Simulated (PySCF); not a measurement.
# RPA/6-31G run of H3Si (silyl radical)

Aim: the vertical doublet–quartet gap of H3Si (silyl radical) at RPA/6-31G, from 2 runs. The job is set up through a Python script.

Program for the calculation: PySCF 2.14.0.

## 1. The system as given

The species is H3Si (4 atoms), typed as a doublet with charge 0. SMILES: `[SiH3]`. Geometry: relaxed at PBE0-D4/def2-TZVP.

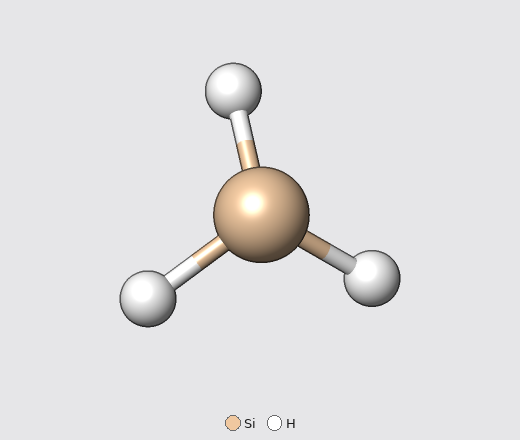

Viewed from a chosen angle; silicon light orange, hydrogen white.

## 2. A single-point energy at RPA/6-31G

The input, job.py:

```python
from pyscf import gto
from pyscf.gw.urpa import URPA

mol = gto.Mole()
mol.atom = 'Si 0.293780 -0.026900 -0.164030; H 0.559150 0.665300 1.123900; H -0.224040 -1.401650 0.060130; H -0.628890 0.763250 -1.019990'
mol.verbose = 4
mol.spin = 1
mol.basis = '6-31g'
mol.max_memory = 1860
mol.build()

hf = mol.UHF()
hf.conv_tol = 1e-10
hf.kernel()
if not hf.converged:
    hf = hf.newton().run(hf.mo_coeff, hf.mo_occ)

rpa = URPA(hf, frozen=5)
rpa.kernel()
e_exx = hf.e_tot
etot = e_exx + rpa.e_corr
print(f'total energy: {etot:.8f} hartree')
```

On the command line:

```
$ OMP_NUM_THREADS=1 python job.py
```

The program printed:

```text
PySCF version 2.14.0

[INPUT] num. atoms = 4
[INPUT] num. electrons = 17
[INPUT] charge = 0
[INPUT] spin (= nelec alpha-beta = 2S) = 1
[INPUT] symmetry False subgroup None
[INPUT] Mole.unit = angstrom
[INPUT] Symbol           X                Y                Z      unit          X                Y                Z       unit  Magmom
[INPUT]  1 Si     0.293780000000  -0.026900000000  -0.164030000000 AA    0.555163740875  -0.050833632751  -0.309971776212 Bohr   0.0
[INPUT]  2 H      0.559150000000   0.665300000000   1.123900000000 AA    1.056640362551   1.257234790673   2.123863191399 Bohr   0.0
[INPUT]  3 H     -0.224040000000  -1.401650000000   0.060130000000 AA   -0.423374240948  -2.648734622497   0.113629231870 Bohr   0.0
[INPUT]  4 H     -0.628890000000   0.763250000000  -1.019990000000 AA   -1.188429862478   1.442333464574  -1.927501749795 Bohr   0.0

nuclear repulsion = 15.6032960131085
number of shells = 13
number of NR pGTOs = 58
number of NR cGTOs = 19
basis = 6-31g
ecp = {}

******** <class 'pyscf.scf.uhf.UHF'> ********
method = UHF
initial guess = minao
damping factor = 0
level_shift factor = 0
DIIS = <class 'pyscf.scf.diis.CDIIS'>
diis_start_cycle = 1
diis_space = 8
diis_damp = 0
SCF conv_tol = 1e-10
SCF conv_tol_grad = None
SCF max_cycles = 50
direct_scf = True
direct_scf_tol = 1e-13
number electrons alpha = 9  beta = 8
Set gradient conv threshold to 1e-05
init E= -290.239369364497
[... the frontier-level lines of each cycle are left out ...]

cycle= 1 E= -290.552703542414  delta_E= -0.313  |g|= 0.0956  |ddm|= 1.07
cycle= 2 E= -290.565181306252  delta_E= -0.0125  |g|= 0.0276  |ddm|= 0.241
cycle= 3 E= -290.566529741498  delta_E= -0.00135  |g|= 0.0104  |ddm|= 0.0787
cycle= 4 E= -290.566773218903  delta_E= -0.000243  |g|= 0.00506  |ddm|= 0.0337
cycle= 5 E= -290.566850063225  delta_E= -7.68e-05  |g|= 0.002  |ddm|= 0.0202
cycle= 6 E= -290.566863468095  delta_E= -1.34e-05  |g|= 0.000514  |ddm|= 0.0107
cycle= 7 E= -290.56686429049  delta_E= -8.22e-07  |g|= 8.77e-05  |ddm|= 0.00339
cycle= 8 E= -290.566864312903  delta_E= -2.24e-08  |g|= 1.87e-05  |ddm|= 0.00051
cycle= 9 E= -290.566864313823  delta_E= -9.2e-10  |g|= 1.43e-06  |ddm|= 0.000115
cycle= 10 E= -290.566864313826  delta_E= -3.3e-12  |g|= 3.91e-07  |ddm|= 8.5e-06
Extra cycle  E= -290.566864313827  delta_E= -5.12e-13  |g|= 1.73e-07  |ddm|= 1.61e-06
converged SCF energy = -290.566864313827  <S^2> = 0.75517102  2S+1 = 2.0051644

******** <class 'pyscf.gw.urpa.URPA'> ********
nocc = (np.int64(4), np.int64(3)), nmo = (14, 14)
frozen orbitals 5
mem_avail = 1735.11  mem_blk = 0.00  auxlen = 118

******** <class 'pyscf.df.df.DF'> ********
auxbasis = auxmol.basis = {'Si': 'cc-pvdz-ri', 'H': 'cc-pvdz-ri'}
Lowest orbital energy difference: ( 4.9824e-01,  5.1670e-01)
E(URPA) = -290.640964428349  E_corr = -0.0746186829624352  E_hf = -290.566345745387
total energy: -290.64148300 hartree
```

Run time: 0.93 s. Hardware: 1 thread of Arm Neoverse V1, shared host; peak memory 0.12 GiB.

## 3. The quartet

The input, calc.py:

```python
from pyscf import gto
from pyscf.gw.urpa import URPA

system = gto.M(
    atom='Si 0.293780 -0.026900 -0.164030; H 0.559150 0.665300 1.123900; H -0.224040 -1.401650 0.060130; H -0.628890 0.763250 -1.019990',
    verbose=4,
    max_memory=1860,
    charge=0,
    basis='6-31g',
    spin=3,
)

mf = system.UHF()
mf.conv_tol = 1e-10
mf.kernel()
if not mf.converged:
    mf = mf.newton().run(mf.mo_coeff, mf.mo_occ)

rpa = URPA(mf, frozen=5)
rpa.kernel()
e_exx = mf.e_tot
e_tot = e_exx + rpa.e_corr
print('E = %.10f Eh' % e_tot)
```

On the command line:

```
$ OMP_NUM_THREADS=1 python calc.py
```

The program printed:

```text
PySCF version 2.14.0

[INPUT] num. atoms = 4
[INPUT] num. electrons = 17
[INPUT] charge = 0
[INPUT] spin (= nelec alpha-beta = 2S) = 3
[INPUT] symmetry False subgroup None
[INPUT] Mole.unit = angstrom
[INPUT] Symbol           X                Y                Z      unit          X                Y                Z       unit  Magmom
[INPUT]  1 Si     0.293780000000  -0.026900000000  -0.164030000000 AA    0.555163740875  -0.050833632751  -0.309971776212 Bohr   0.0
[INPUT]  2 H      0.559150000000   0.665300000000   1.123900000000 AA    1.056640362551   1.257234790673   2.123863191399 Bohr   0.0
[INPUT]  3 H     -0.224040000000  -1.401650000000   0.060130000000 AA   -0.423374240948  -2.648734622497   0.113629231870 Bohr   0.0
[INPUT]  4 H     -0.628890000000   0.763250000000  -1.019990000000 AA   -1.188429862478   1.442333464574  -1.927501749795 Bohr   0.0

nuclear repulsion = 15.6032960131085
number of shells = 13
number of NR pGTOs = 58
number of NR cGTOs = 19
basis = 6-31g
ecp = {}

******** <class 'pyscf.scf.uhf.UHF'> ********
method = UHF
initial guess = minao
damping factor = 0
level_shift factor = 0
DIIS = <class 'pyscf.scf.diis.CDIIS'>
diis_start_cycle = 1
diis_space = 8
diis_damp = 0
SCF conv_tol = 1e-10
SCF conv_tol_grad = None
SCF max_cycles = 50
direct_scf = True
direct_scf_tol = 1e-13
number electrons alpha = 10  beta = 7
Set gradient conv threshold to 1e-05
init E= -290.239369364497

[... the frontier-level lines of each cycle are left out ...]



cycle= 1 E= -290.176702841956  delta_E= 0.0627  |g|= 0.182  |ddm|= 4.67


cycle= 2 E= -290.222034762379  delta_E= -0.0453  |g|= 0.0586  |ddm|= 1.14


cycle= 3 E= -290.230190935646  delta_E= -0.00816  |g|= 0.0313  |ddm|= 0.547


cycle= 4 E= -290.235189273067  delta_E= -0.005  |g|= 0.0217  |ddm|= 0.599


cycle= 5 E= -290.239147855004  delta_E= -0.00396  |g|= 0.017  |ddm|= 0.635
cycle= 6 E= -290.243194212763  delta_E= -0.00405  |g|= 0.00935  |ddm|= 0.951
cycle= 7 E= -290.24405970189  delta_E= -0.000865  |g|= 0.00532  |ddm|= 0.345
cycle= 8 E= -290.244329872673  delta_E= -0.00027  |g|= 0.00319  |ddm|= 0.245
cycle= 9 E= -290.244387540618  delta_E= -5.77e-05  |g|= 0.00256  |ddm|= 0.0982
cycle= 10 E= -290.244458125762  delta_E= -7.06e-05  |g|= 0.000641  |ddm|= 0.129
cycle= 11 E= -290.244460008081  delta_E= -1.88e-06  |g|= 0.000334  |ddm|= 0.0157
cycle= 12 E= -290.244460813514  delta_E= -8.05e-07  |g|= 0.000121  |ddm|= 0.0118
cycle= 13 E= -290.244460885785  delta_E= -7.23e-08  |g|= 5.95e-05  |ddm|= 0.00242
cycle= 14 E= -290.244460907592  delta_E= -2.18e-08  |g|= 2.75e-05  |ddm|= 0.00122
cycle= 15 E= -290.244460914117  delta_E= -6.53e-09  |g|= 1.46e-05  |ddm|= 0.000858
cycle= 16 E= -290.244460916896  delta_E= -2.78e-09  |g|= 8.03e-06  |ddm|= 0.000912
cycle= 17 E= -290.244460917844  delta_E= -9.48e-10  |g|= 4.21e-06  |ddm|= 0.000515
cycle= 18 E= -290.244460918101  delta_E= -2.57e-10  |g|= 2.08e-06  |ddm|= 0.000273
cycle= 19 E= -290.244460918158  delta_E= -5.64e-11  |g|= 5.98e-07  |ddm|= 0.000165
Extra cycle  E= -290.244460918159  delta_E= -1.36e-12  |g|= 4.03e-07  |ddm|= 8.15e-06
converged SCF energy = -290.244460918159  <S^2> = 3.7550079  2S+1 = 4.0025032

******** <class 'pyscf.gw.urpa.URPA'> ********
nocc = (np.int64(5), np.int64(2)), nmo = (14, 14)
frozen orbitals 5
mem_avail = 1735.02  mem_blk = 0.00  auxlen = 118

******** <class 'pyscf.df.df.DF'> ********
auxbasis = auxmol.basis = {'H': 'cc-pvdz-ri', 'Si': 'cc-pvdz-ri'}
Lowest orbital energy difference: ( 2.7433e-01,  3.6800e-01)
E(URPA) = -290.308365175121  E_corr = -0.0649137709898981  E_hf = -290.243451404132
E = -290.3093746891 Eh
```

It took 0.97 s on 1 thread of Arm Neoverse V1, shared host; peak memory 0.12 GiB.

## 4. Results

At RPA/6-31G, 5 core orbitals frozen:

| quantity | value |
| --- | --- |
| doublet: total energy | -290.64148 Eh |
| doublet: dipole moment (Hartree–Fock density) | 0.26 D |
| doublet: HOMO energy (Hartree–Fock orbitals) (highest over α and β) | -9.08 eV |
| doublet: LUMO energy (Hartree–Fock orbitals) (lowest over α and β) | 1.00 eV |
| doublet: RPA correlation energy (valence) | -74.6 mEh |
| doublet: ⟨S²⟩ | 0.755 |
| quartet: total energy | -290.30937 Eh |
| quartet: dipole moment (Hartree–Fock density) | 1.88 D |
| quartet: HOMO energy (Hartree–Fock orbitals) (highest over α and β) | -3.69 eV |
| quartet: LUMO energy (Hartree–Fock orbitals) (lowest over α and β) | -2.85 eV |
| quartet: RPA correlation energy (valence) | -64.9 mEh |
| quartet: ⟨S²⟩ | 3.755 |
| vertical energy of the quartet above the doublet | 9.037 eV |

In words: At this shape the quartet lies 9.04 eV (872 kJ/mol) above the doublet.
